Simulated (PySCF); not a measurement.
# C5H11OP (SMILES CP1CCOCC1): what the fields show

Input

```
{"job": {"kind": "nmr", "xc": "PBE0", "basis": "pcSseg-1"}, "charge": 0, "multiplicity": 1}
C      2.428302    -0.372464    -0.069239
P      0.791882    -0.240060    -0.921311
C     -0.209907    -1.331128     0.210440
C     -1.681824    -0.931273     0.113686
O     -1.933689     0.367882     0.592129
C     -1.335859     1.374414    -0.188702
C      0.191387     1.343122    -0.141418
H      2.846010    -1.359164    -0.260278
H      2.333733    -0.219039     1.004949
H      3.102897     0.373516    -0.485246
H      0.133402    -1.226252     1.243284
H     -0.094922    -2.372488    -0.098022
H     -2.296688    -1.589247     0.734472
H     -2.017970    -1.016241    -0.932643
H     -1.710642     2.315795     0.223131
H     -1.673631     1.286427    -1.234198
H      0.529206     1.408966     0.896494
H      0.589553     2.193550    -0.699184
```

Command:

```sh
OMP_NUM_THREADS=1 python probes_run.py task.json out
```

Geometry: GFN2-xTB.

All numbers below come from PBE0/pcSseg-1, SCF density, gas phase, non-relativistic in PySCF.

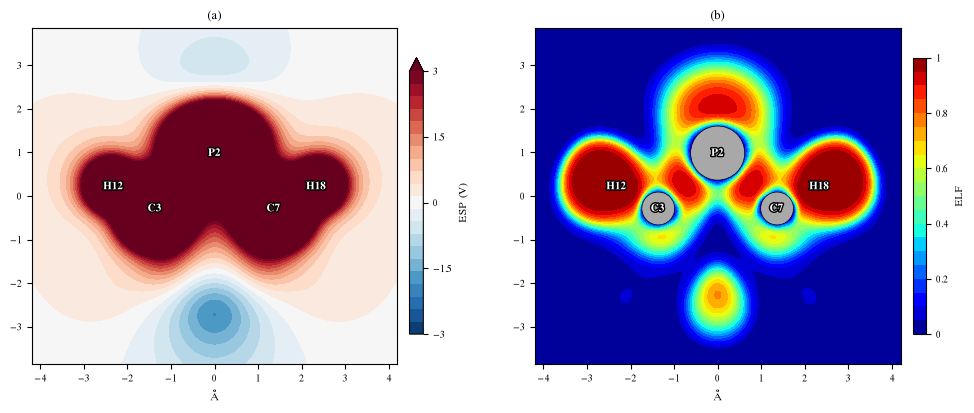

Figure 1. (a) molecular electrostatic potential; (b) electron localisation function on the plane of atoms C3, P2 and C7. Grey discs cover the atomic cores in the ELF map.

Question: Describe what can be read from this map.

Answer: Atoms in the plane: P, C and H.
C–P (1.86 Å): the ELF peaks at about 0.95 between the atoms: a covalent bond.
C–H (1.09 Å): the ELF climbs to about 1 towards the hydrogen, as it does in any bond to H: a covalent bond by its length.
The ELF also peaks beside P2, away from the bonds: lone-pair regions.
In this plane, outside the dense part of the molecule, the potential is most negative (−1.9 V) near O5, which lies off the plane.

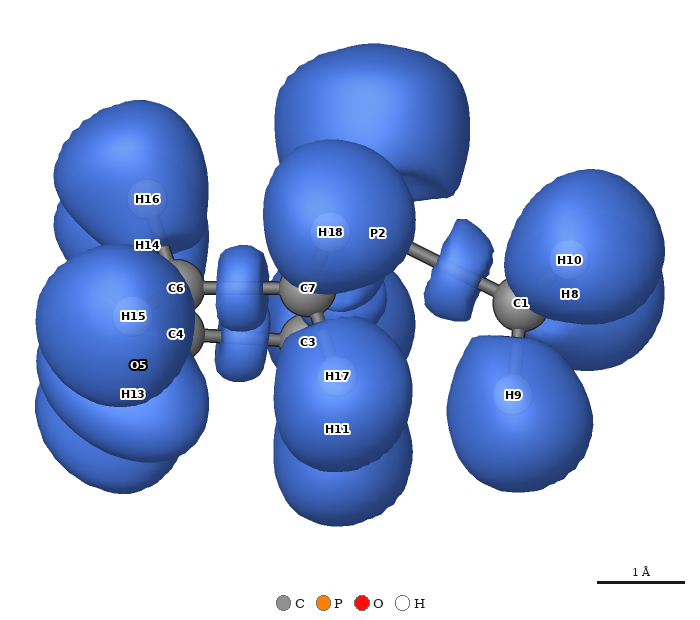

Figure 2. Isosurface of the electron localisation function at 0.75 (blue), seen from one side. Only the valence region is drawn (cores and ρ < 0.01 e/Å³ removed).

Question: Identify the bonds, lone pairs and shells in this picture.

Answer: At this value the surface marks out two regions between bonded C–C atoms (shared pairs), three regions between bonded C–P atoms (shared pairs), eleven regions around hydrogen nuclei, one region on O in which the atom's valence shell and bonds are merged and one lobe on P, pointing away from the bonds (lone pairs).


C–O (1.41 Å): the ELF peaks at about 0.90 between the atoms; a polar covalent bond. C–C (1.53 Å): the ELF peaks at about 0.95 between the atoms; a shared electron pair.

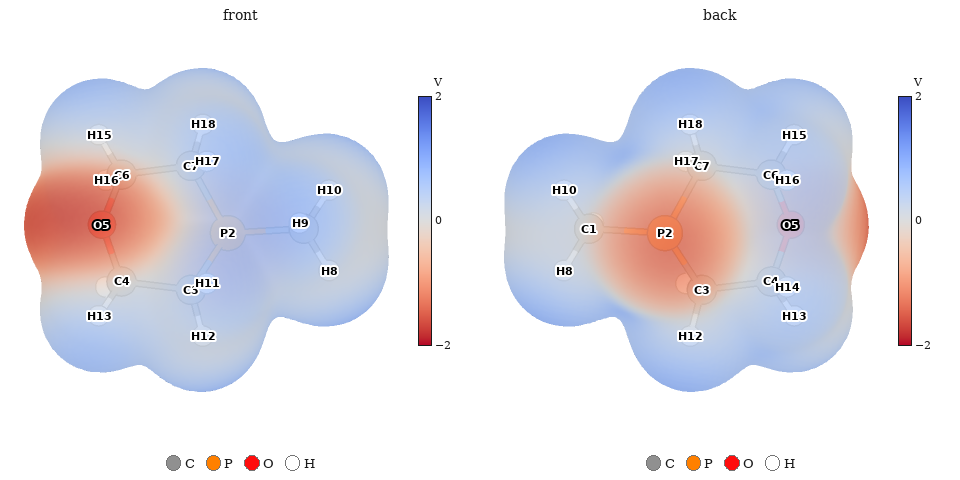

Figure 3. The electrostatic potential painted on the density surface at 0.002 e/bohr³, seen from the front and from behind; the colour scale runs from red (negative) to blue (positive).

Question: Describe the electrostatic potential map.

Answer: The most negative region (about −1.6 V) lies over O5, the most positive (about +0.8 V) over the H atoms. O5 is a likely acceptor of a hydrogen bond.

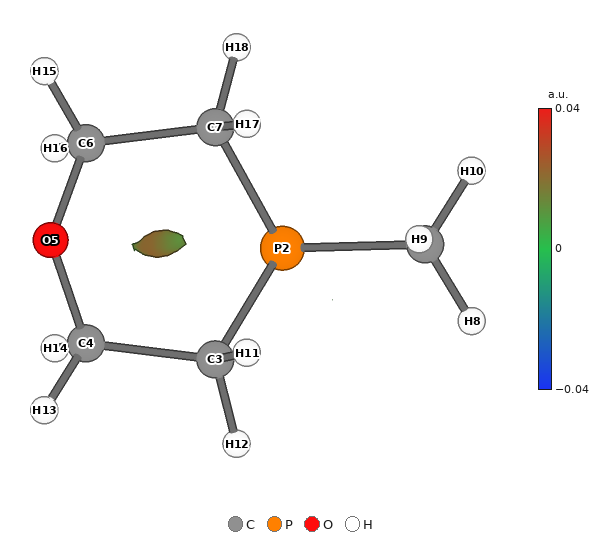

Figure 4. Non-covalent interaction (NCI) plot: the surface where the reduced density gradient is 0.5, for densities under 0.05 a.u., coloured by sign(λ₂)ρ; seen across its widest extent.

Question: What holds or crowds the atoms apart from the covalent bonds?

Answer: Inside the ring or cage of P2, C3, C4, O5, C6 and C7: steric crowding (red).

Run time: the PBE0/pcSseg-1 NMR shielding run behind this (18 atoms in its input) took 37 s of wall time on one thread of Arm Neoverse V2, with a peak memory of 0.82 GiB. The host was shared, so the time is rough.
